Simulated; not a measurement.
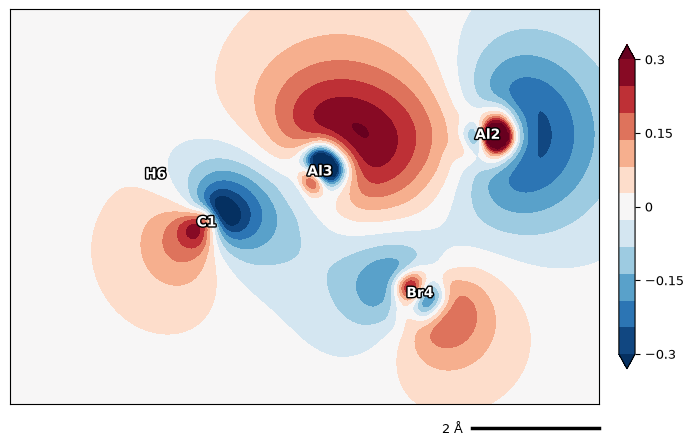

Figure. CH3Al2Br. The HOMO on the plane of atoms C1, Al3 and Br4 (values in Å⁻³ᐟ²; the overall sign is arbitrary).

Geometry: PBE0-D3(BJ)/def2-SVP.

Theory: isolated molecule in a Gaussian basis; Kohn-Sham density functional theory, functional PBE0.

The calculation's input:

```
basis:
  gaussian:
    orbitals: def2-TZVPD
crystal:
  periodic: [false, false, false]
  atoms:
    - {symbol: C, position_ang: [1.241790, -0.562085, -0.318245]}
    - {symbol: Al, position_ang: [-3.191149, 0.758542, 0.214090]}
    - {symbol: Al, position_ang: [-0.691137, -0.212451, -0.188744]}
    - {symbol: Br, position_ang: [-0.877128, 2.048352, 0.836387]}
    - {symbol: H, position_ang: [1.733254, 0.210993, -0.933662]}
    - {symbol: H, position_ang: [1.461048, -1.545660, -0.762892]}
    - {symbol: H, position_ang: [1.708372, -0.524661, 0.681174]}
hamiltonian:
  xc: {name: PBE0}
output: {forces: true, orbitals: {seedname: orbitals}}
```

Run with:

```sh
dft run input.yaml --threads 1 --pin off --max-ram 2610MiB --events-out events.jsonl --progress --plain --runs-dir runs
```

Question: Where does this orbital lie, and at what energy?

Answer: It lies mainly on Al2 (about 45 %), Al3 (about 35 %), Br4 (about 10 %) and C1 (about 5 %). Its energy is −5.35 eV.

Time and hardware: the run behind this (7 atoms in its input) took 8.4 s of wall time on one thread of Intel Xeon 6975P-C (Granite Rapids). The host was shared, so the time is rough. The program was a development build.
